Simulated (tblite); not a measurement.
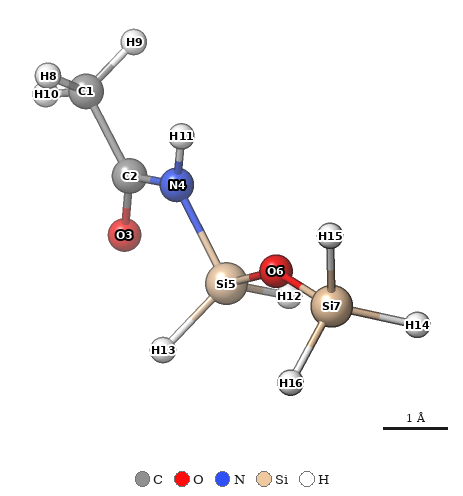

**Figure 1.** The structure as given in the input (ball-and-stick view, seen at a tilt; atoms are numbered from 1 in the order of the input).

## C2H9NO2Si2: frequency calculation

The run: frequency calculation of C2H9NO2Si2, SMILES CC(=O)N[SiH2]O[SiH3]. Method and program: GFN2-xTB harmonic vibrations, gas phase (tblite 0.8.0).

It belongs to a series of runs on one base structure; here: H on Si replaced by NHCOCH3.

### The program's output
```
mode    cm-1     km/mol
  1     -28.8      0.56
  2      41.0      2.25
  3      51.7      1.68
  4      79.9      0.49
  5      98.3     17.56
  6     108.8      4.53
  7     125.6      8.71
  8     181.5      5.20
  9     367.0     13.73
 10     508.5    125.05
 11     531.8     40.46
 12     556.1     10.99
 13     576.7      0.83
 14     596.8     19.93
 15     603.4     97.88
 16     629.7     60.94
 17     645.4     43.44
 18     754.6    360.22
 19     763.6    221.21
 20     769.5    339.62
 21     781.7    272.32
 22     822.1    241.14
 23     833.9    148.61
 24     960.3      9.13
 25     995.4     15.45
 26    1002.6     27.34
 27    1093.1    745.10
 28    1175.3     27.48
 29    1365.5     52.82
 30    1387.9    556.12
 31    1456.3      8.62
 32    1466.1      9.11
 33    1719.6    417.79
 34    2258.8    311.36
 35    2268.0    352.78
 36    2283.3     78.46
 37    2317.4    448.61
 38    2336.0    126.88
 39    3019.0     12.52
 40    3028.2     11.13
 41    3062.5      9.07
 42    3463.7      3.95
```

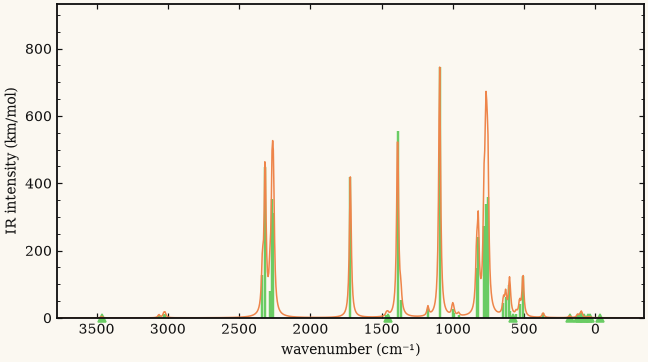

**Figure 2.** Harmonic infrared spectrum, unscaled: sticks (degenerate modes added up, dark ones marked on the axis) with a Lorentzian envelope of 16 cm⁻¹ full width, scaled to the tallest stick; imaginary modes are drawn at negative wavenumbers. 42 modes from 29i to 3464 cm⁻¹, 1 imaginary beyond 8i (29i cm⁻¹): not a clean minimum; so soft a mode can be a shallow saddle, an incomplete relaxation or noise of the force constants. The strongest line is at 1093 cm⁻¹ (745 km/mol).

This output came from the following input.

### The input
```
{"job": {"kind": "ir", "xc": "GFN2-xTB", "basis": "xTB"}, "charge": 0, "multiplicity": 1}
C      2.805176     0.466111     1.373005
C      1.730173    -0.433437     0.813918
O      1.786652    -1.646665     0.820429
N      0.646146     0.171325     0.286262
Si    -0.575464    -0.911903    -0.335905
O     -1.690808     0.135814    -0.868794
Si    -3.059516     0.503341    -1.653087
H      3.118729     1.187694     0.621750
H      2.415781     1.007709     2.233424
H      3.657356    -0.131661     1.682996
H      0.588529     1.177033     0.274632
H     -1.153066    -1.693862     0.746462
H     -0.051010    -1.657866    -1.469507
H     -4.181992     0.004301    -0.861962
H     -3.026384     1.961455    -1.729936
H     -3.017901    -0.130445    -2.968898
```

The first line tells a small driver script what to run in tblite; the rest is the geometry in Å.

Launch command:
```bash
OMP_NUM_THREADS=1 python <driver script> task.json out
```

### Results in brief

- outcome: converged
- total energy: −640.6793 eV
- zero-point energy: 67.3140 kcal/mol
- hardware: 1 CPU thread, shared host
- wall time: 0.56 s
- peak memory: 0.18 GiB

Hardware used: one thread of Arm Neoverse V1. The machine was shared with other jobs.
